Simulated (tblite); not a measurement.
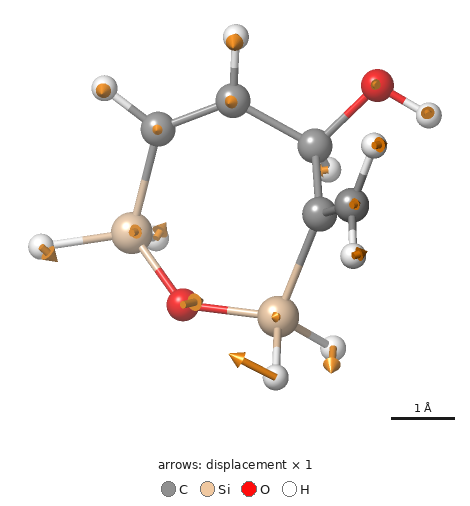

A relaxation of C5H10O2Si2. The starting structure is drawn; orange arrows show the displacements, at their true length. The two geometries are superimposed by the best rigid fit.

The picture is a ball-and-stick view, seen at a tilt.

Level of theory: GFN2-xTB geometry optimisation, gas phase (tblite 0.8.0). 

> Atoms of which element are displaced furthest, and by how much?

Hydrogen: up to 0.87 Å, against 0.56 Å for oxygen.

> What did the optimiser do to the structure, and how much energy did it gain?

The energy falls by 34.0 kJ/mol in 133 geometry steps. An H atom moves most after the best rigid fit: 0.87 Å. Largest moves by element: H 0.87 Å, O 0.56 Å, Si 0.28 Å, C 0.23 Å. Near-neighbour distances that change, for instance: O–Si 1.671 → 1.622 Å, C–Si 1.837 → 1.882 Å, C–C 1.364 → 1.327 Å, H–Si 1.489 → 1.463 Å. Bond angles that change, for instance: Si–O–Si 137.1° → 143.2°, O–Si–H 110.4° → 105.4°, C–Si–H 108.4° → 113.4°. Among other motions, torsion angles change about O–Si by about 60°, O–Si by about 45°, C–Si by about 30°.

Run time: the GFN2-xTB geometry optimisation behind this (19 atoms in its input) needed 1.3 s of wall time on one thread of Arm Neoverse V1, with a peak memory of 0.18 GiB. The host was shared, so the time is rough.
